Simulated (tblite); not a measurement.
# Run report: C5H12N2Si, geometry relaxation (part 1 of 2)

- system: C5H12N2Si, SMILES C1CN(C2CC2)[SiH2]N1
- method: GFN2-xTB geometry optimisation, gas phase (tblite 0.8.0)

It belongs to a series of runs on one base structure; here: H on N replaced by cPr.

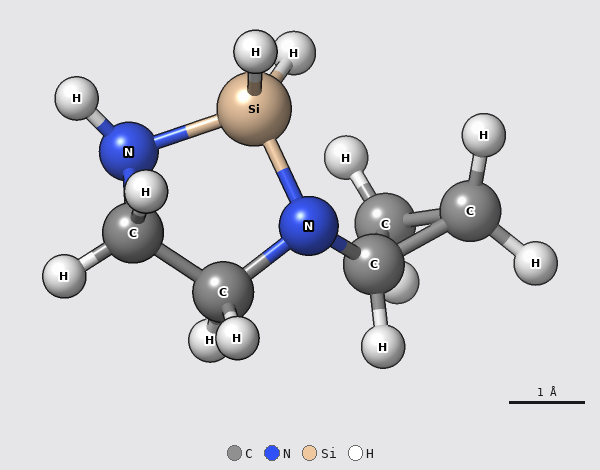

**Figure 1.** The starting structure (ball-and-stick view, seen at a tilt). Bond lengths as drawn: C–C 1.48 to 1.53 Å, C–H 1.08 to 1.13 Å, C–N 1.41 to 1.48 Å, H–N 1.04 Å, H–Si 1.43 to 1.49 Å and N–Si 1.77 to 1.80 Å.

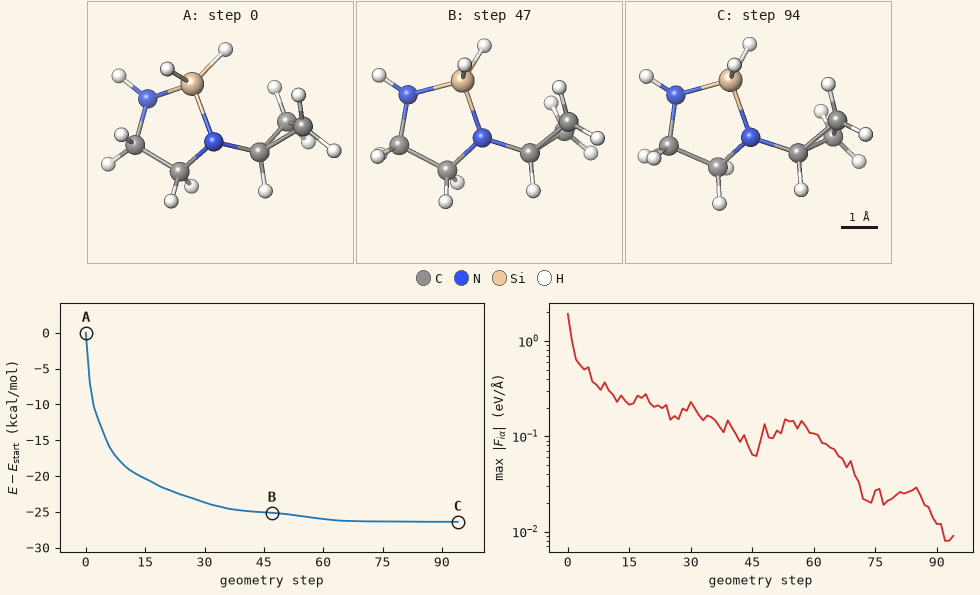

**Figure 2.** Frames of the relaxation (ball-and-stick view, seen at a tilt) above the curves, on which the letters mark them (steps are counted from 0).

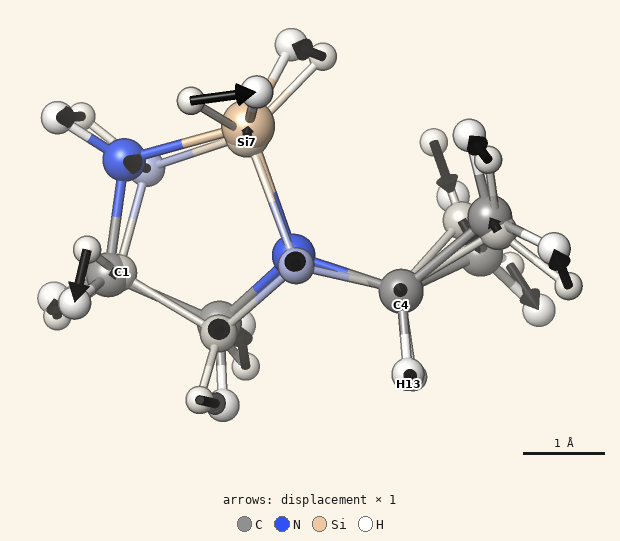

**Figure 3.** Start (faint) and end (solid) with the displacements as black arrows, at true length (ball-and-stick view, seen at a tilt). The two geometries are laid on each other by the best rigid fit. The largest move after the best rigid fit is that of H19, 0.85 Å. Largest moves by element: H 0.85 Å, N 0.70 Å, C 0.48 Å, Si 0.12 Å. Among the contacts that change: Si7–N8 1.800 → 1.721 Å, C5–H14 1.131 → 1.080 Å, N3–Si7 1.768 → 1.720 Å, C1–C2 1.480 → 1.525 Å. Among the angles that change: C1–N8–Si7 95.7° → 111.6°, Si7–N8–H20 111.7° → 123.0°, N8–Si7–H19 107.6° → 118.9°. Over 94 geometry steps the energy falls by 26.4 kcal/mol. Largest force component: 1.9 eV/Å at the start, 0.009 eV/Å at the end. (Atoms are counted from 1 in the order of the input.)

The input and output of the run follow.

The input:
```
{"job": {"kind": "relax", "xc": "GFN2-xTB", "basis": "xTB"}, "charge": 0, "multiplicity": 1}
C     -2.140100    -0.322100    -0.830500
C     -0.781300    -0.870900    -1.036000
N     -0.004300    -0.713000     0.190100
C      1.341700    -0.445900    -0.151600
C      2.399700    -0.234300     0.925400
C      1.989100     0.876000    -0.050700
Si    -0.876400     0.549600     1.068100
N     -1.990500     1.035700    -0.259900
H     -2.612200    -0.894400     0.010000
H     -2.770000    -0.340400    -1.727300
H     -0.901300    -1.970800    -1.180600
H     -0.340000    -0.443600    -1.919300
H      1.697800    -1.092000    -0.989500
H      3.377100    -0.756600     0.697600
H      2.097200    -0.099100     1.972900
H      1.492700     1.775800     0.336400
H      2.715100     1.088300    -0.878500
H     -0.098700     1.629600     1.593600
H     -1.693300    -0.132000     2.117800
H     -2.907300     1.370700     0.109200
```

The first line tells a small driver script what to run in tblite; the rest is the geometry in Å.

Run as:
```bash
OMP_NUM_THREADS=1 python <driver script> task.json out
```

What the program printed:
```
step      E/eV     max force
  0    -663.50913    2.183
  1    -663.81058    1.095
  2    -663.95436    0.922
  3    -664.02537    0.777
  4    -664.08637    0.553
  5    -664.14762    0.609
  6    -664.20141    0.445
  7    -664.23926    0.404
  8    -664.26888    0.325
  9    -664.29481    0.373
 10    -664.31842    0.383
 11    -664.33825    0.320
 12    -664.35359    0.273
 13    -664.36722    0.292
 14    -664.38022    0.249
 15    -664.39212    0.236
 16    -664.40374    0.291
 17    -664.41631    0.314
 18    -664.42966    0.272
 19    -664.44211    0.289
 20    -664.45182    0.224
 21    -664.46028    0.253
 22    -664.46999    0.220
 23    -664.47959    0.252
 24    -664.48833    0.253
 25    -664.49591    0.204
 26    -664.50338    0.202
 27    -664.51117    0.174
 28    -664.51981    0.207
 29    -664.52813    0.203
 30    -664.53633    0.250
 31    -664.54402    0.232
 32    -664.55149    0.234
 33    -664.55672    0.175
 34    -664.56204    0.183
 35    -664.56845    0.174
 36    -664.57391    0.166
 37    -664.57784    0.153
 38    -664.58108    0.125
 39    -664.58402    0.153
 40    -664.58669    0.130
 41    -664.58905    0.124
 42    -664.59118    0.106
 43    -664.59335    0.122
 44    -664.59455    0.087
 45    -664.59607    0.067
 46    -664.59739    0.074
 47    -664.59896    0.122
 48    -664.60076    0.173
 49    -664.60298    0.130
 50    -664.60539    0.103
 51    -664.60799    0.129
 52    -664.61096    0.134
 53    -664.61435    0.209
 54    -664.61766    0.157
 55    -664.62077    0.153
 56    -664.62401    0.152
 57    -664.62772    0.179
 58    -664.63076    0.157
 59    -664.63366    0.118
 60    -664.63617    0.129
 61    -664.63929    0.108
 62    -664.64172    0.112
 63    -664.64424    0.092
 64    -664.64596    0.084
 65    -664.64719    0.076
 66    -664.64809    0.070
 67    -664.64887    0.063
 68    -664.64949    0.057
 69    -664.65000    0.061
 70    -664.65045    0.041
 71    -664.65085    0.042
 72    -664.65113    0.033
 73    -664.65128    0.031
 74    -664.65140    0.027
 75    -664.65150    0.030
 76    -664.65163    0.031
 77    -664.65177    0.024
 78    -664.65190    0.023
 79    -664.65202    0.026
 80    -664.65216    0.027
 81    -664.65236    0.031
 82    -664.65259    0.036
 83    -664.65283    0.030
 84    -664.65303    0.035
 85    -664.65321    0.036
 86    -664.65337    0.031
 87    -664.65351    0.024
 88    -664.65360    0.021
 89    -664.65366    0.016
 90    -664.65370    0.014
 91    -664.65373    0.014
 92    -664.65375    0.011
 93    -664.65377    0.011
 94    -664.65379    0.009
```

Trajectory as extended XYZ (Å, eV, eV/Å), 24 of the 95 frames kept, from step=0 to step=94:
```
20
Properties=species:S:1:pos:R:3:forces:R:3 step=0 energy=-663.50913
C    -2.1401   -0.3221   -0.8305   -1.6430   0.6380   1.2880
C    -0.7813   -0.8709   -1.0360   -0.1720  -1.9250   0.1450
N    -0.0043   -0.7130    0.1901   -0.8090   1.5030  -0.2730
C     1.3417   -0.4459   -0.1516    1.0300  -1.0330   0.4740
C     2.3997   -0.2343    0.9254    0.2970   0.0870  -1.0460
C     1.9891    0.8760   -0.0507    1.6160   0.5230  -0.5520
Si   -0.8764    0.5496    1.0681   -0.8240  -0.2970  -0.2760
N    -1.9905    1.0357   -0.2599    0.0890  -0.3890   1.2490
H    -2.6122   -0.8944    0.0100   -0.1420  -0.3430  -1.0930
H    -2.7700   -0.3404   -1.7273    0.1360   0.0860   0.1560
H    -0.9013   -1.9708   -1.1806    0.2220   0.3610  -0.3100
H    -0.3400   -0.4436   -1.9193    0.4640   0.3070  -0.2370
H     1.6978   -1.0920   -0.9895   -0.3730   0.4590   0.6020
H     3.3771   -0.7566    0.6976   -1.2010   0.7940   0.7420
H     2.0972   -0.0991    1.9729    0.2790  -0.3130  -0.7390
H     1.4927    1.7758    0.3364    0.2990  -0.7330  -0.3810
H     2.7151    1.0883   -0.8785   -0.6410   0.0410   0.9100
H    -0.0987    1.6296    1.5936   -0.0520   0.3740   0.1820
H    -1.6933   -0.1320    2.1178    0.4150   0.1050  -0.1810
H    -2.9073    1.3707    0.1092    1.0100  -0.2480  -0.6600
20
Properties=species:S:1:pos:R:3:forces:R:3 step=4 energy=-664.08637
C    -2.1870   -0.3145   -0.7918    0.0300  -0.3650  -0.0650
C    -0.8098   -0.9052   -1.0365    0.1450   0.0180   0.0250
N    -0.0262   -0.6090    0.1538    0.0310   0.0180   0.0300
C     1.3644   -0.4702   -0.1237   -0.0990   0.2730  -0.3440
C     2.4073   -0.2139    0.8960    0.0600  -0.2400   0.0890
C     2.0555    0.8695   -0.0601   -0.0340   0.0610  -0.3590
Si   -0.8988    0.5575    1.0886    0.1750  -0.0130   0.1840
N    -1.9752    0.9928   -0.1944   -0.1720  -0.1460  -0.0820
H    -2.6679   -0.9573   -0.0505   -0.3790  -0.3190  -0.2040
H    -2.7699   -0.3148   -1.7110   -0.1160   0.3070  -0.0370
H    -0.8863   -1.9907   -1.2082    0.1040   0.1580   0.0590
H    -0.3291   -0.4417   -1.9070   -0.1640  -0.0180  -0.0500
H     1.6743   -1.0820   -0.9607   -0.0420  -0.2230  -0.0320
H     3.3365   -0.7187    0.7507    0.4630  -0.2080   0.0700
H     2.1161   -0.1200    1.9147   -0.1940   0.1300   0.5010
H     1.5147    1.7197    0.3063   -0.0800   0.0660  -0.0040
H     2.7233    1.1094   -0.8621    0.3680   0.0710  -0.1500
H    -0.1216    1.6521    1.6030   -0.0840   0.3090   0.1290
H    -1.6614   -0.1352    2.1211    0.0870  -0.1940   0.3310
H    -2.8639    1.3829    0.0688   -0.1010   0.3140  -0.0900
20
Properties=species:S:1:pos:R:3:forces:R:3 step=8 energy=-664.26888
C    -2.2224   -0.3638   -0.7848   -0.0600   0.2000  -0.0540
C    -0.8151   -0.9045   -1.0299   -0.0710   0.1500   0.0050
N    -0.0174   -0.5392    0.1327    0.0970  -0.2010   0.0930
C     1.3754   -0.4445   -0.1576    0.1470  -0.2480   0.0810
C     2.4168   -0.2251    0.8976    0.0390   0.1430  -0.0160
C     2.0998    0.8635   -0.1045    0.1100   0.0320   0.2010
Si   -0.8942    0.5666    1.1356   -0.0660  -0.0670  -0.0680
N    -2.0042    0.9228   -0.1444   -0.1440  -0.0850   0.2220
H    -2.7806   -1.0652   -0.1386    0.1000   0.1030  -0.1200
H    -2.7884   -0.2364   -1.7082    0.0580  -0.0110  -0.1320
H    -0.8488   -1.9877   -1.2085    0.1240   0.0260   0.2370
H    -0.3614   -0.4411   -1.9135   -0.2040   0.0730  -0.1080
H     1.6504   -1.1253   -0.9529    0.0770  -0.0870  -0.0900
H     3.3770   -0.7276    0.8049   -0.2780   0.0080  -0.0230
H     2.0994   -0.1080    1.9307   -0.0070   0.1090  -0.3060
H     1.5231    1.6915    0.2744    0.1130   0.0910  -0.1340
H     2.8073    1.1349   -0.8792    0.0070  -0.1600   0.1790
H    -0.1662    1.7275    1.6334   -0.2290  -0.0270  -0.0400
H    -1.6082   -0.1757    2.1927    0.2690  -0.0130   0.1170
H    -2.8475    1.4480    0.0170   -0.0830  -0.0350  -0.0420
20
Properties=species:S:1:pos:R:3:forces:R:3 step=12 energy=-664.35359
C    -2.2478   -0.3609   -0.7955    0.0960  -0.0260   0.0080
C    -0.8226   -0.8825   -1.0239    0.0300  -0.0490  -0.0070
N     0.0002   -0.5389    0.1361   -0.1120   0.2090  -0.1350
C     1.4010   -0.4646   -0.1657   -0.2060   0.1150  -0.0210
C     2.4237   -0.2144    0.8942   -0.0960  -0.1310   0.0400
C     2.1315    0.8580   -0.1064   -0.1290  -0.0660  -0.2120
Si   -0.8957    0.5502    1.1528    0.0340  -0.0400   0.0280
N    -2.0572    0.8769   -0.0761    0.0120   0.0440   0.0040
H    -2.8219   -1.0998   -0.2125    0.0280   0.0700  -0.0260
H    -2.7823   -0.1931   -1.7365    0.1510  -0.0040   0.0030
H    -0.8063   -1.9709   -1.1574   -0.0970   0.0080  -0.0390
H    -0.4216   -0.4230   -1.9372    0.0600   0.0310   0.0920
H     1.6586   -1.1635   -0.9626    0.0710   0.1510   0.1500
H     3.3615   -0.7407    0.8260    0.0790  -0.0420  -0.0070
H     2.0788   -0.0730    1.9016   -0.0880   0.0450   0.1600
H     1.5498    1.7018    0.2310    0.0710  -0.0080  -0.0470
H     2.8643    1.1120   -0.8555    0.0750  -0.1060  -0.0330
H    -0.2432    1.7646    1.6389   -0.1500  -0.0510  -0.1060
H    -1.5149   -0.2040    2.2610    0.2290  -0.0420   0.0310
H    -2.8612    1.4763   -0.0154   -0.0560  -0.1070   0.1170
20
Properties=species:S:1:pos:R:3:forces:R:3 step=16 energy=-664.40374
C    -2.2506   -0.3579   -0.8009   -0.0530  -0.0030  -0.0400
C    -0.8274   -0.8722   -1.0247   -0.0080   0.0530  -0.0570
N    -0.0085   -0.4908    0.1090    0.0550  -0.0750   0.0770
C     1.3858   -0.4572   -0.1699    0.1250  -0.0040   0.0020
C     2.4025   -0.2226    0.9000   -0.0110   0.1410   0.0630
C     2.1413    0.8384   -0.1380    0.1960   0.1060   0.1870
Si   -0.9003    0.5342    1.1708   -0.0900   0.1010   0.0180
N    -2.0930    0.8473   -0.0249    0.0060  -0.0350  -0.0890
H    -2.8480   -1.1124   -0.2724   -0.0270  -0.0340   0.0550
H    -2.7400   -0.1597   -1.7573   -0.0060   0.0620  -0.0290
H    -0.7997   -1.9619   -1.1343   -0.0820  -0.0040  -0.1270
H    -0.4456   -0.4044   -1.9375    0.1540  -0.0710  -0.0860
H     1.6768   -1.1617   -0.9392   -0.0890  -0.1080  -0.0790
H     3.3475   -0.7539    0.8445   -0.2210   0.0290   0.0550
H     2.0479   -0.0391    1.9030    0.0150  -0.0270  -0.0180
H     1.5885    1.7060    0.1834    0.0030   0.0300  -0.0260
H     2.9208    1.0640   -0.8495   -0.0450  -0.1280  -0.1170
H    -0.3343    1.7904    1.6180    0.0590   0.1810  -0.0140
H    -1.3852   -0.2407    2.3226    0.0870  -0.1040   0.0370
H    -2.8835    1.4650   -0.0057   -0.0690  -0.1090   0.1880
20
Properties=species:S:1:pos:R:3:forces:R:3 step=20 energy=-664.45182
C    -2.2515   -0.3520   -0.8166    0.0470   0.0550  -0.0290
C    -0.8245   -0.8578   -1.0381    0.0240   0.0170  -0.0010
N    -0.0126   -0.4708    0.1012   -0.0100  -0.0470  -0.0050
C     1.3849   -0.4436   -0.1684   -0.0700  -0.0380   0.0770
C     2.3756   -0.2050    0.9208    0.0680  -0.0090   0.0040
C     2.1721    0.8407   -0.1353   -0.1280  -0.0560  -0.1210
Si   -0.9131    0.5385    1.1823    0.2230  -0.0040  -0.0220
N    -2.1124    0.8344   -0.0126    0.0490   0.0610   0.1020
H    -2.8551   -1.1101   -0.2979   -0.0040  -0.0590  -0.1270
H    -2.7031   -0.1288   -1.7835   -0.2000   0.0340  -0.0220
H    -0.8266   -1.9499   -1.1527    0.0780   0.0380  -0.0340
H    -0.4157   -0.4078   -1.9528   -0.0170  -0.0540   0.0140
H     1.6739   -1.1681   -0.9273   -0.0850   0.0190   0.0670
H     3.2928   -0.7661    0.8682    0.1160  -0.0880   0.1540
H     2.0183   -0.0153    1.9194   -0.0460   0.0320  -0.0120
H     1.6241    1.7263    0.1418    0.0810   0.0430  -0.0460
H     2.9474    0.9850   -0.8736   -0.0140   0.0680   0.0560
H    -0.3936    1.8417    1.5856   -0.0100  -0.0110  -0.0250
H    -1.2542   -0.2884    2.3652    0.0110   0.1070  -0.1460
H    -2.9318    1.4077    0.0713   -0.1150  -0.1090   0.1170
20
Properties=species:S:1:pos:R:3:forces:R:3 step=25 energy=-664.49591
C    -2.2537   -0.3299   -0.8374    0.0340  -0.0920  -0.0430
C    -0.8231   -0.8397   -1.0559   -0.0070   0.0450  -0.0570
N    -0.0185   -0.4653    0.0921   -0.0090   0.0270  -0.0240
C     1.3772   -0.4468   -0.1518    0.0100  -0.0440  -0.0610
C     2.3651   -0.1965    0.9391   -0.0620   0.0000   0.0090
C     2.1807    0.8231   -0.1579    0.1360  -0.0310   0.1490
Si   -0.8823    0.5516    1.1810   -0.1210   0.0580  -0.0210
N    -2.1336    0.8190    0.0285   -0.1030  -0.0870  -0.0420
H    -2.8617   -1.1231   -0.3777    0.0100   0.0010   0.0210
H    -2.7232   -0.0761   -1.7957    0.0570   0.1120   0.0880
H    -0.8217   -1.9301   -1.1761    0.0030  -0.0340   0.0420
H    -0.3943   -0.4156   -1.9712   -0.0500   0.1310  -0.0200
H     1.6491   -1.1827   -0.8973    0.1120  -0.1450  -0.0600
H     3.2688   -0.7943    0.9484   -0.0720   0.1240   0.0120
H     1.9768    0.0255    1.9227    0.0210   0.0630  -0.0850
H     1.6846    1.7514    0.0838   -0.0270  -0.1130   0.0300
H     2.9735    0.9320   -0.8822    0.0160  -0.0140  -0.0330
H    -0.4501    1.8972    1.5503    0.0770  -0.0320  -0.0050
H    -1.1202   -0.2973    2.3667   -0.0480   0.1230  -0.0080
H    -2.9986    1.3084    0.1876    0.0210  -0.0900   0.1080
20
Properties=species:S:1:pos:R:3:forces:R:3 step=29 energy=-664.52813
C    -2.2615   -0.3300   -0.8594   -0.0640   0.0570   0.0540
C    -0.8236   -0.8166   -1.0845    0.0100   0.0550   0.0420
N    -0.0235   -0.4357    0.0658    0.1120   0.1000  -0.0800
C     1.3792   -0.4629   -0.1573    0.0630   0.0080   0.0350
C     2.3395   -0.1986    0.9561    0.0400   0.0900   0.0260
C     2.2212    0.7912   -0.1666   -0.1000  -0.0130  -0.1690
Si   -0.8792    0.5753    1.1704    0.1850  -0.0830   0.0150
N    -2.1825    0.7659    0.0741   -0.0760   0.0880   0.1450
H    -2.8756   -1.1501   -0.4693   -0.0320  -0.0880   0.0570
H    -2.7271    0.0170   -1.7850    0.0630  -0.0370  -0.1460
H    -0.8050   -1.9125   -1.1846    0.0010   0.1090  -0.0860
H    -0.3991   -0.3783   -1.9962   -0.0720   0.0140  -0.0180
H     1.6568   -1.2359   -0.8720    0.0200   0.0380   0.0710
H     3.2384   -0.7906    1.0379   -0.0050  -0.0480  -0.0690
H     1.9330    0.0913    1.9096   -0.0830   0.0210   0.0650
H     1.7373    1.7353    0.0335   -0.0810  -0.0870   0.0600
H     3.0171    0.8791   -0.8918    0.0620  -0.1100   0.0460
H    -0.4882    1.9450    1.5162    0.0660  -0.0720  -0.0510
H    -1.0003   -0.2651    2.3753   -0.1020   0.0990   0.0660
H    -3.0622    1.1870    0.3246   -0.0070  -0.1420  -0.0610
20
Properties=species:S:1:pos:R:3:forces:R:3 step=33 energy=-664.55672
C    -2.2717   -0.3211   -0.8605    0.0950  -0.0540  -0.0200
C    -0.8252   -0.7874   -1.0982   -0.0020   0.0320  -0.0540
N    -0.0103   -0.3976    0.0326   -0.0940  -0.0430   0.0440
C     1.3905   -0.4753   -0.1574   -0.0370   0.0170  -0.0040
C     2.3262   -0.1836    0.9703    0.0090  -0.0420  -0.0110
C     2.2343    0.7656   -0.1904    0.0840   0.0620   0.0980
Si   -0.8583    0.5762    1.1615   -0.0920   0.0470   0.0110
N    -2.2138    0.7345    0.1200    0.0650  -0.0520  -0.0150
H    -2.8795   -1.1691   -0.5080    0.0000   0.0710  -0.0660
H    -2.7067    0.0609   -1.7943   -0.0180  -0.1020   0.0910
H    -0.7957   -1.8810   -1.2040    0.0150   0.0470  -0.0910
H    -0.4233   -0.3410   -2.0153   -0.0300   0.0070  -0.0580
H     1.6778   -1.2664   -0.8440   -0.0330  -0.0550   0.0360
H     3.2139   -0.7881    1.0724    0.0040  -0.0350   0.0330
H     1.8941    0.1380    1.9048    0.0210  -0.0270  -0.0080
H     1.7459    1.7019    0.0168   -0.0600   0.0840  -0.1380
H     3.0542    0.8245   -0.8871    0.0630   0.0150  -0.0150
H    -0.4858    1.9488    1.4822    0.1340   0.1090  -0.0310
H    -0.9608   -0.2123    2.3925   -0.0640  -0.0650   0.1470
H    -3.1110    1.0833    0.4033   -0.0620  -0.0160   0.0500
20
Properties=species:S:1:pos:R:3:forces:R:3 step=37 energy=-664.57784
C    -2.2706   -0.3157   -0.8662   -0.0270   0.0000  -0.0080
C    -0.8228   -0.7540   -1.1270    0.0380   0.0040   0.0210
N    -0.0128   -0.3733    0.0119    0.0240   0.0210   0.0330
C     1.3935   -0.4829   -0.1524   -0.0350  -0.0030   0.0360
C     2.3136   -0.1761    0.9866   -0.0470  -0.0030   0.0020
C     2.2627    0.7464   -0.1971   -0.0720  -0.0390  -0.0380
Si   -0.8496    0.5998    1.1551    0.0190  -0.0310   0.0790
N    -2.2478    0.6960    0.1651    0.0460  -0.0410  -0.0240
H    -2.8805   -1.1791   -0.5709    0.0240  -0.0480   0.0560
H    -2.7123    0.0971   -1.7779   -0.0350   0.0360  -0.0720
H    -0.7829   -1.8430   -1.2597    0.0310  -0.0350  -0.0030
H    -0.4350   -0.3049   -2.0500   -0.0090   0.1260   0.0300
H     1.6744   -1.3097   -0.8015   -0.0300   0.0370   0.0270
H     3.1878   -0.7929    1.1380   -0.0420   0.0050  -0.0380
H     1.8604    0.1785    1.8985    0.0320  -0.0200   0.0250
H     1.7563    1.6864   -0.0365    0.0920   0.0110  -0.1220
H     3.0933    0.7779   -0.8881   -0.0230   0.0250   0.0860
H    -0.4452    1.9834    1.4365    0.0320  -0.0580  -0.0800
H    -0.9308   -0.1617    2.4144   -0.0120   0.0110   0.0070
H    -3.1568    0.9386    0.5180   -0.0070   0.0020  -0.0150
```

The GFN2-xTB geometry optimisation behind this (20 atoms in its input) took 2.7 s of wall time on one thread of Intel Xeon at 2.5 GHz, with a peak memory of 0.18 GiB. The host was shared with other jobs, which can slow a run.
